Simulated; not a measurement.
## A low-energy model for TiBr2 (1T sheet): bands, U and J

Aim: U, U′ and J for the Ti d shell of TiBr2 (1T sheet).

Method: non-magnetic LDA, then constrained RPA, plane waves, PAW.

## Step 1: Set-up

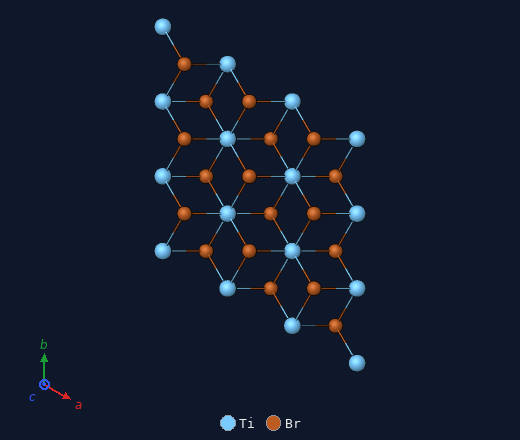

Start, viewed from above; titanium blue, bromine orange. 3×3×1 cells are drawn. Some periodic images of atoms are drawn too.

The cell holds 3 atoms: 1 Ti and 2 Br. Cell: a = 3.371 Å, b = 3.371 Å, c = 30.018 Å, α = 90.0°, β = 90.0°, γ = 120.0°. Vacuum lies along c.

The structure was relaxed with LDA. The structure was generated from a model, not taken from a measurement. The runs that relaxed it are not among those shown. The program's search for lower electronic states was switched off, so nothing shows that the state found is the lowest. The default PAW set here is soft_2. Its files were made with PBE. The Coulomb interaction is cut off across the vacuum.

## Step 2: LDA bands and orbital weights

This step: DFT, LDA, plane waves, PAW.

The input, input.yaml:

```yaml
crystal:
  lattice:
    - [2.38385328, 0.0, -2.38385328]
    - [-2.38385328, 2.38385328, 0.0]
    - [17.33064614, 17.33064614, 17.33064614]
  atoms:
    - { symbol: Ti, position: [0.0, 0.0, 0.3182933598] }
    - { symbol: Br, position: [0.3333333333, 0.6666666667, 0.373991355] }
    - { symbol: Br, position: [0.6666666667, 0.3333333333, 0.2625953646] }
  periodic: [true, true, false]
kpoints:
  mp_grid: { grid: [12, 12, 1] }
  band_path:
    path:
      - [0.0, 0.0, 0.0]
      - [0.5, 0.0, 0.0]
      - [0.33333333, 0.33333333, 0.0]
      - [0.0, 0.0, 0.0]
    npoints: 10
hamiltonian:
  xc: lda
scf:
  occupations: { method: gaussian, width: 0.08 }
  n_extra_bands: 19
  max_iter: 150
  lower_state_search: "off"
output:
  eigenvalues: true
  forces: true
  stress: true
  fatbands: true
  write_density: true
  write_potential: true
  elf: true
  volumetric_format: npy
```

Started as:

```sh
> dft run input.yaml --threads 8 --pin off --max-ram 14745MiB --backend cpu --events-out ev --progress --plain --runs-dir out
```

Numbers of over 12 decimals in the logs are rounded to 6 here.

The program printed:

```text
scf.n_extra_bands = 19 over 13 filled bands (N_el = 26.0): the run solves 32 bands
Engine: dft, aarch64-unknown-linux-gnu
Pseudopotentials: kind: paw
Pseudopotential: Ti, paw, valence charge 12, recommended cutoff 420 eV (normal), Ti.paw
Pseudopotential: Br, paw, valence charge 7, recommended cutoff 420 eV (normal), Br.paw
Functional definition: SPW92
  exchange = slater_x
  correlation = pw_c
Crystal: 3 atoms, lattice volume = 295.458 Å³
Basis set: ecut = 420 eV, 5825 PW (Γ)
Bands: 32, of which v1, the nominal top of the filled ones, is band 13 counted from 1 (12 counted from 0)
Symmetry: 12 space group operations
Space group: P-3m1 (ITA 164), of the structure as read, at distance tolerance 6.7e-5 Å
k-points: 19 of 144
Non-local potential: Ti, projectors of the file, l = 0: 3, l = 1: 2, l = 2: 3, l = 3: 1
Non-local potential: Br, projectors of the file, l = 0: 2, l = 1: 2, l = 2: 2
PAW form: soft (Blöchl's): semilocal exchange-correlation on the pseudo side does not see the compensation charge
PAW frozen core: Ti, regenerated for the run's functional, and the local potential with it (the file was generated under x = pbe(κ = 0.804, μ = 0.219515), c = pbe(β = 0.066725))
PAW frozen core: Br, regenerated for the run's functional, and the local potential with it (the file was generated under x = pbe(κ = 0.804, μ = 0.219515), c = pbe(β = 0.066725))
PAW one-centre angular grid: Ti, 590 points (default); XC on 64 Gauss nodes
PAW one-centre angular grid: Br, 110 points (default); XC on 64 Gauss nodes
Initial density: superposition of atomic densities (neutral atoms: chi_scale 0, normalization atom), corrected by the library's trained network
Initial wavefunctions: pseudopotential atomic-orbital guess
Functional: x = slater, c = lda
SCF iter   1: F=—  HF=-7841.312070 eV  |F-HF|=—  |Δ(HF+E_count)|=         —  Δρ=2.50e-3  dr2=1.06e-2  ethr=1.77e-3  ⟨swp⟩=12.0  Hψ=5219  notcnv=0  defer=114
preconditioner: auto → LDOS  [insulator: Δε(μ)=0.136 eV  Ē_g=13.659 eV  σ=0.080 eV  W_gap=0.55  n_scr=16 (ndim 8)  ℏωp=9.2 eV  f_vac=0.756  D(μ)=3.66/eV (n_scr^D=14)  ε∞_Penn≈1.5  β→1.0]
SCF iter   2: F=—  HF=-7841.312592 eV  |F-HF|=—  |Δ(HF+E_count)|=   5.22e-4  Δρ=7.64e-4  dr2=1.79e-3  ethr=4.08e-5  ⟨swp⟩=3.8  Hψ=1347  notcnv=0  defer=241
SCF iter   3: F=—  HF=-7841.312130 eV  |F-HF|=—  |Δ(HF+E_count)|=   4.62e-4  Δρ=2.40e-4  dr2=3.48e-4  ethr=6.87e-6  ⟨swp⟩=3.1  Hψ=842  notcnv=0  defer=241
SCF iter   4: F=—  HF=-7841.312052 eV  |F-HF|=—  |Δ(HF+E_count)|=   7.77e-5  Δρ=6.37e-5  dr2=1.05e-5  ethr=1.34e-6  ⟨swp⟩=2.9  Hψ=638  notcnv=0  defer=241
SCF iter   5: F=—  HF=-7841.312047 eV  |F-HF|=—  |Δ(HF+E_count)|=   5.28e-6  Δρ=2.59e-5  dr2=3.44e-6  ethr=4.05e-8  ⟨swp⟩=2.5  Hψ=707  notcnv=0  defer=241
SCF iter   6: F=—  HF=-7841.312047 eV  |F-HF|=—  |Δ(HF+E_count)|=   2.06e-7  Δρ=8.25e-6  dr2=4.82e-7  ethr=1.32e-8  ⟨swp⟩=2.8  Hψ=557  notcnv=0  defer=240
SCF iter   7: F=-7841.312047 eV  HF=-7841.312047 eV  |F-HF|=5.57e-8  |Δ(HF+E_count)|=   4.06e-7  Δρ=2.40e-6  dr2=2.17e-8  ethr=3.85e-10  ⟨swp⟩=29.9  Hψ=7461  notcnv=0
SCF 1 converged in 7 iterations: F = -7841.312047 eV  dr2 = 2.17e-8
  greatest PAW one-centre occupation: 0.999 electrons in one spin orbital (limit 2), on the Ti atom at site 0 (counted from 0), in its partial waves of l = 0
NSCF: frozen V_eff on 31 k-points
WARN: The output density's exchange-correlation potential varies sharply where the density is thin. Do not read a vacuum level from v_tot or v_xc, or from such a field of the output density. On a cell that repeats whose density bears no net charge and no dipole along the vacuum's axis use v_es (v_loc + v_h of the components); under efield.dipole_correction with no amplitude use v_es + v_field, which holds any externa [...]
SCF converged after 7 iterations
Free energy (F): -7841.312047 eV
Harris-Foulkes:  -7841.312047 eV  (|F-HF|=5.57e-8)
Internal energy: -7841.300320 eV  (E = F + TS)
E sigma→0 (E₀):  -7841.306184 eV
Entropy (-TS):   -0.011728 eV (-3.909 meV/atom)
Fermi energy:    -3.912737 eV
--- Per-component energies (eV) ---
  E_band       = -550.234743
  E_kinetic    = 544.557926
  E_local      = -38471.381557  (includes V_loc(G=0)·N_el)
  E_nonlocal   = 157.837641
  E_hartree    = 18874.788795
  E_xc         = -620.871405
  E_vxc        = -333.649065  (∫ρ·V_xc dr)
  E_paw        = -5321.448685  (= ΣΔE_a)
  E_vpaw       = -197.165285  (= ΣTr[D̂ρ^β])
  E_aug_tail   = 0.000098  (compensation charges beyond the density's cutoff)
  E_ewald      = 16994.477896
  E_core_change = 0.738973  (= ΣΔE_core)
  E_smearing   = -0.011728  (= −TS)
  E_closure    = 0.000000  (closes the sum)
  Σ components = -7841.312047   (vs F -7841.312047, Δ=0.00e0)
--- Forces (eV/Å), atoms counted from 1 ---
  atom   1  Ti     0.00000000     0.00000000     0.00000000
  atom   2  Br     0.00544005     0.00544005     0.00544005
  atom   3  Br    -0.00544005    -0.00544005    -0.00544005
  max |Σ_I F_I| component: 1.73e-18 eV/Å
--- 2D stress c σ (N/m, compression-positive) ---
        0.005946      -0.002973      -0.002973
       -0.002973       0.005946      -0.002973
       -0.002973      -0.002973       0.005946
  P = ½ c Tr σ = 0.0089 N/m
--- Band table (eV; the first three rows and the last of 19) ---
  k-point 0: bands = [... 9 lower, -7.7787, -6.4985, -6.4985, -4.4371, -3.8930, -3.8930, -2.2961, -2.2961, ... 15 higher]
  k-point 1: bands = [... 9 lower, -7.7990, -7.0377, -6.6486, -4.3745, -3.8831, -3.7667, -2.4911, -2.2964, ... 15 higher]
  k-point 2: bands = [... 9 lower, -8.1094, -7.8690, -6.9794, -4.4178, -3.7824, -3.4941, -2.6655, -2.2673, ... 15 higher]
  k-point 18: bands = [... 9 lower, -9.5757, -9.0167, -9.0167, -3.4504, -3.4504, -2.9419, -1.9657, -1.9657, ... 15 higher]
  ° read free of the cell's end (the report's vacuum.weakly_bound_levels)
```

Run time: 3.5 s. Hardware: 8 threads of Arm Neoverse V2, shared host; peak memory 0.81 GiB.

Electronic bands along the path, in eV, zero at the Fermi level:

```
point  band 10  band 11  band 12  band 13  band 14  band 15  band 16  band 17
    Γ    -3.87    -2.59    -2.59    -0.52     0.02     0.02     1.62     1.62
    M    -4.94    -4.48    -3.79    -1.32     1.28     1.46     1.92     2.46
    K    -5.66    -5.10    -5.10     0.46     0.46     0.97     1.95     1.95
    Γ    -3.87    -2.59    -2.59    -0.52     0.02     0.02     1.62     1.62
```

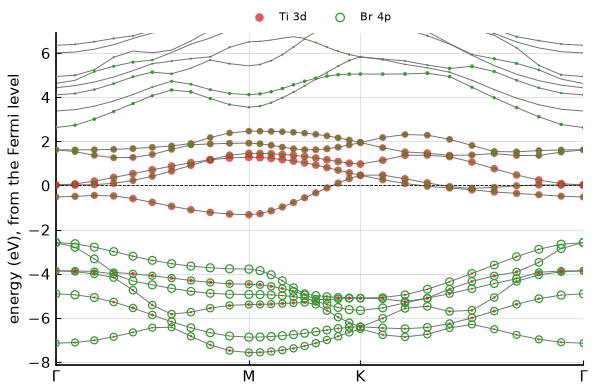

Electronic bands along the path; dots are coloured as in the legend, and their area grows with the weight.

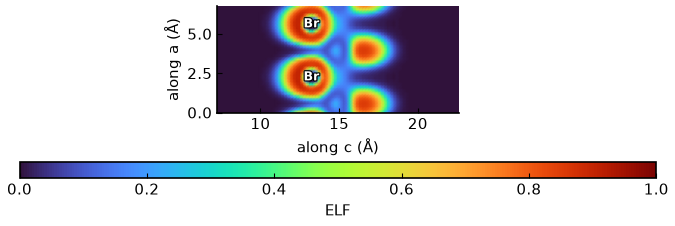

ELF in the ca plane at fractional y = 0.333, with atoms of Br within 0.2 Å of it. It is the smooth field of the valence electrons, not physical close to the nuclei. The far vacuum is left out of the map.

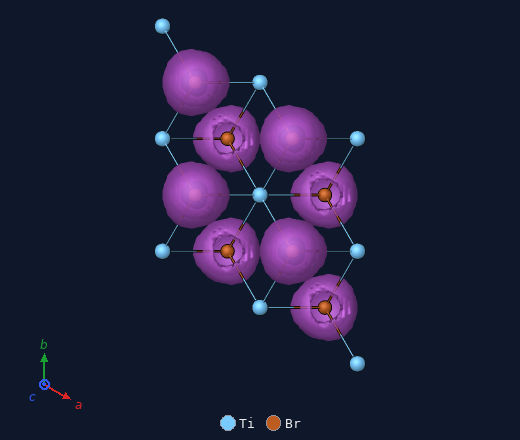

Surface of ELF = 0.83. 2×2×1 cells are drawn.

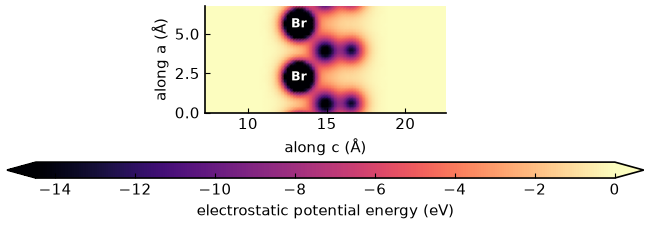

Electrostatic potential energy in the ca plane at fractional y = 0.333, with atoms of Br within 0.2 Å of it. With pseudopotentials it is smooth inside the atoms' cores, unlike the true potential. The far vacuum is left out of the map.

## Step 3: Constrained RPA: Ti d, bands v1 to c4, 6×6×1 mesh, medium accuracy

Constrained RPA screens the interaction with every transition except those inside the target bands, which a later many-body model would treat itself.

This step: constrained RPA on LDA, plane waves, PAW.

input.yaml, the sections that differ from step 2:

```yaml
kpoints:
  mp_grid: { grid: [12, 12, 1] }
output:
  crpa:
    kmesh: [6, 6, 1]
    target_bands: [v1, c4]
    projections: [{ species: Ti, l: d, shell: 3 }]
  local_orbitals:
    kmesh: [12, 12, 1]
    orbitals: [{ species: Ti, l: d, shell: 3 }]
    window: { bands: [v1, c4] }
    seedname: lo
# crystal, hamiltonian, scf: as in step 2
```

The program printed:

```text
[...]
Crystal: 3 atoms, lattice volume = 295.458 Å³
Basis set: ecut = 420 eV, 5825 PW (Γ)
Bands: 32, of which v1, the nominal top of the filled ones, is band 13 counted from 1 (12 counted from 0)
Symmetry: 12 space group operations
[...]
k-points: 19 of 144
[...]
SCF iter   1: F=—  HF=-7841.312062 eV  |F-HF|=—  |Δ(HF+E_count)|=         —  Δρ=2.50e-3  dr2=1.06e-2  ethr=1.77e-3  ⟨swp⟩=12.0  Hψ=5219  notcnv=0  defer=114
[...]
SCF iter   7: F=-7841.312047 eV  HF=-7841.312047 eV  |F-HF|=5.43e-8  |Δ(HF+E_count)|=   4.08e-7  Δρ=2.41e-6  dr2=2.28e-8  ethr=3.85e-10  ⟨swp⟩=18.5  Hψ=5012  notcnv=0
SCF 1 converged in 7 iterations: F = -7841.312047 eV  dr2 = 2.28e-8
[...]
NSCF: frozen V_eff on 22 k-points
[...]
cRPA screening: q 1/36
cRPA screening: q 2/36
cRPA screening: q 8/36 (q-point 3)
cRPA screening: q 14/36 (q-point 4)
cRPA screening: q 17/36 (q-point 8)
cRPA screening: q 23/36 (q-point 9)
cRPA screening: q 35/36 (q-point 15)
SCF converged after 7 iterations
Free energy (F): -7841.312047 eV
[...]
Internal energy: -7841.300320 eV  (E = F + TS)
E sigma→0 (E₀):  -7841.306184 eV
Entropy (-TS):   -0.011728 eV (-3.909 meV/atom)
Fermi energy:    -3.912734 eV
[...]
--- Band table (eV; the first three rows and the last of 19) ---
  k-point 0: bands = [... 9 lower, -7.7787, -6.4985, -6.4985, -4.4371, -3.8930, -3.8930, -2.2961, -2.2961, ... 15 higher]
  k-point 1: bands = [... 9 lower, -7.7990, -7.0377, -6.6486, -4.3745, -3.8831, -3.7667, -2.4911, -2.2964, ... 15 higher]
  k-point 2: bands = [... 9 lower, -8.1094, -7.8690, -6.9794, -4.4178, -3.7824, -3.4941, -2.6655, -2.2673, ... 15 higher]
  k-point 18: bands = [... 9 lower, -9.5757, -9.0167, -9.0167, -3.4504, -3.4504, -2.9419, -1.9657, -1.9657, ... 15 higher]
  the weakly bound empty levels are not read free of the cell's end (no_gap_told)
--- cRPA (band scheme, projected local orbitals): target bands 13..17 (1-based), 5 Wannier function(s), 6×6×1 mesh, 34 bands' worth read of 39 solved, ecut_chi 136.0 eV, v(q+G=0) probe_charge, pair densities all_electron ---
  bands read: the sum over 34 bands ends inside a degenerate multiplet in 2 slots, whose members it reads at an even weight; the widest, k=14: bands 34 to 35 (counted from 1) at 1/2 each
  χ-basis size per q: N_G = 1049..1083
  window electrons = 2.0000, filled by tetrahedron_uncorrected; constrained ε̄⁻¹(q = 0, 0) head = 0.687280; min gauge Gram eig = 0.6650
  Kanamori averages over each shell's own Wannier functions (sites counted from 0, functions from 1):
    Site 0, 3D, 5 of 5 d orbitals (Wannier functions 1, 2, 3, 4, 5; wannier90's mr 1, 2, 3, 4, 5):
      screened: U = 4.4346 eV, U' = 3.7316 eV, J = 0.3377 eV
      screened d-shell averages: U_bar = F0 = 3.8722 eV, J_bar = 0.4783 eV
      screened, to within: U = 1.1e-2 eV, U' = 1.1e-2 eV, J = 4.6e-4 eV
      screened d-shell averages, to within: U_bar = 9.9e-3 eV, J_bar = 6.6e-4 eV
      bare: V = 13.6762 eV, V' = 12.7525 eV, J = 0.4358 eV
      bare d-shell averages: V_bar = F0 = 12.9373 eV, J_bar = 0.6205 eV
  Hermiticity witness max|P − P†| over intra, direct and exchange elements: 1.07e-14 eV (screened), 3.47e-17 eV (bare)
  Reality witness max|Im| over intra, direct and exchange elements: 7.60e-17 eV (screened), 1.13e-16 eV (bare)
```

Run time: 53 s. Hardware: 8 threads; peak memory 2.7 GiB; 6.4 min of CPU time.

This step gave:

```yaml
u: 4.435 eV
u_prime_inter_orbital: 3.732 eV
j: 0.3377 eV
bare_v: 13.68 eV
bare_j: 0.4358 eV
stated_bound_on_u: 0.01063 eV
u_over_bare_v: 0.3243
electrons_in_the_window: 2.000
head_of_the_constrained_inverse_dielectric_matrix: 0.6873
least_eigenvalue_of_the_projection_s_overlap: 0.6650
target_functions: 5
bands_in_the_sums: 34
r_m_s_miss_of_the_model_bands: 6.19e-4 eV
width_of_the_target_bands: 3.786 eV
weight_of_the_projected_orbitals_in_the_window: 0.8182
```

On the Ti d shell, screening brings the on-site interaction from 13.7 eV down to U = 4.43 eV.

Kanamori averages over each shell's functions. Crpa shells, by row:

```
site  element  shell  orbitals  U (eV)  U' (eV)  J (eV)  bare V (eV)  bare V' (eV)  bare J (eV)  bound on U (eV)
   1       Ti     3D         5   4.435    3.732  0.3377        13.68         12.75       0.4358          0.01063
```

Density-density elements U_iijj, eV. U matrix, by row:

```
   orbital  Ti1 dz2  Ti1 dxz  Ti1 dyz  Ti1 dx2-y2  Ti1 dxy
   Ti1 dz2     4.32    3.843    3.843       3.519    3.579
   Ti1 dxz    3.843    4.511    3.755       3.667    3.755
   Ti1 dyz    3.843    3.755    4.511       3.667    3.755
Ti1 dx2-y2    3.519    3.667    3.667        4.32    3.931
   Ti1 dxy    3.579    3.755    3.755       3.931    4.511
```

Exchange elements U_ijji, eV. J matrix, by row:

```
   orbital  Ti1 dz2  Ti1 dxz  Ti1 dyz  Ti1 dx2-y2  Ti1 dxy
   Ti1 dz2        -    0.269    0.269       0.401    0.392
   Ti1 dxz    0.269        -    0.371       0.351    0.371
   Ti1 dyz    0.269    0.371        -       0.351    0.371
Ti1 dx2-y2    0.401    0.351    0.351           -    0.228
   Ti1 dxy    0.392    0.371    0.371       0.228        -
```

Projected local orbitals of the target window. The electronic bands at the labelled points (eV, zero at the Fermi level; # counts the bands kept):

```
point     #1    #2    #3    #4    #5
    Γ  -0.52  0.02  0.02  1.62  1.62
    M  -1.32  1.28  1.46  1.92  2.46
    K   0.46  0.46  0.97  1.95  1.95
    Γ  -0.52  0.02  0.02  1.62  1.62
```

The same for Kohn-Sham, solved directly:

```
point     #1    #2    #3    #4    #5
    Γ  -0.52  0.02  0.02  1.62  1.62
    M  -1.32  1.28  1.46  1.92  2.46
    K   0.46  0.46  0.97  1.95  1.95
    Γ  -0.52  0.02  0.02  1.62  1.62
```

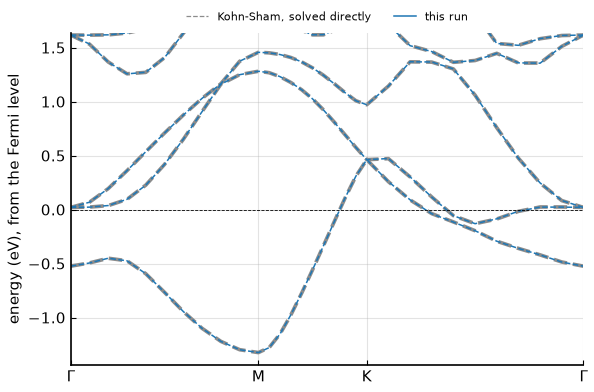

Electronic bands along the path; dashed: Kohn-Sham, solved directly.

Onsite levels, by row:

```
   orbital  level less Fermi level (eV)
   Ti1 dz2                        1.754
   Ti1 dxz                       0.3599
   Ti1 dyz                       0.3599
Ti1 dx2-y2                        1.754
   Ti1 dxy                       0.3599
```

Largest distinct elements between sites. Hoppings, by row:

```
      from          to     cell  distance (Å)   t (eV)
   Ti1 dxy     Ti1 dxy   0 -1 0         3.371  -0.5178
Ti1 dx2-y2  Ti1 dx2-y2   0 -1 0         3.371  -0.1591
   Ti1 dxy     Ti1 dxy   -1 0 0         3.371    0.127
   Ti1 dz2     Ti1 dz2  -1 -1 0         3.371  -0.1185
Ti1 dx2-y2  Ti1 dx2-y2   0 -2 0         6.743    0.109
   Ti1 dz2     Ti1 dz2   -2 0 0         6.743   0.0729
   Ti1 dxy     Ti1 dz2  -2 -1 0         5.839   0.0728
Ti1 dx2-y2     Ti1 dz2    1 0 0         3.371   0.0704
   Ti1 dyz  Ti1 dx2-y2   1 -1 0         5.839    0.063
   Ti1 dz2  Ti1 dx2-y2    2 2 0         6.743   0.0625
   Ti1 dxz     Ti1 dyz    0 1 0         3.371  -0.0467
   Ti1 dxy     Ti1 dz2    0 2 0         6.743   0.0378
```

(Continued in part 2 of 2.)

[Paths, hosts, dates, memory and timing lines, banners, echoed tables and standing remarks are left out of the program output.]

[Logs are printed without paths, hosts, clocks, repeated set-up lines and the standing remarks that a program may print on its own settings, such as how far it seeks lower states.]

[Runs of the session that timed out or met a known fault of the program may be left out.]

[Hosts, paths, dates, database ids (printed as entryN), source tags and the programs' standing remarks are cut or masked in the printed files.]
